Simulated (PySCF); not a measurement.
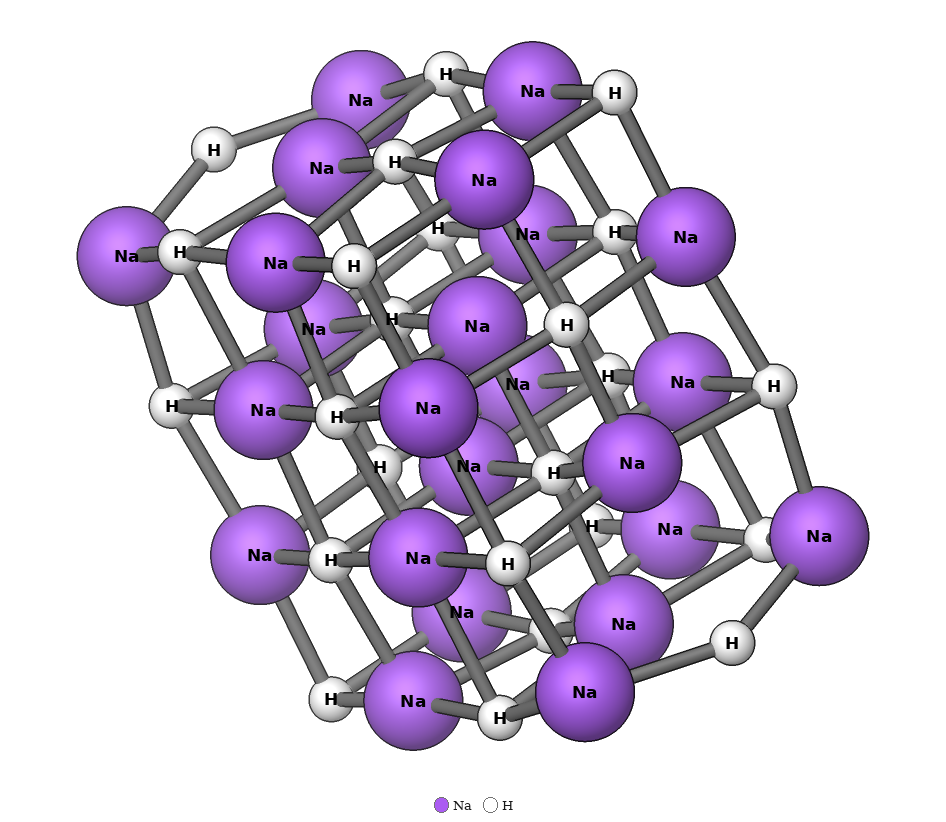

The geometry was computed by an optimisation with GFN1-xTB. No frequency run is at hand to confirm it as a minimum. Level of theory: B3LYP/def2-SVP, gas phase (PySCF 2.14.0). Excitations: vertical, linear response.

What does the calculation give?

The species is Na₂₄H₂₄.
- dipole moment: 0.03 D
- HOMO energy (Kohn–Sham orbital): −5.48 eV
- LUMO energy (Kohn–Sham orbital): −0.42 eV
- HOMO–LUMO gap: 5.06 eV
- mean static polarisability: 425.6 bohr³
- lowest vertical singlet excitation: 4.57 eV
- its oscillator strength: 0.048

The geometry is semi-empirical. Around Na such bond lengths and angles can be off by a tenth of an ångström or more and by several degrees, and values that hang on the shape move with them.

The TDDFT B3LYP/def2-SVP run behind this (48 atoms in its input) took 28 min (wall time) on 2 threads of AMD EPYC 7571, with a peak memory of 2.2 GiB. The host was shared, so the time is rough.
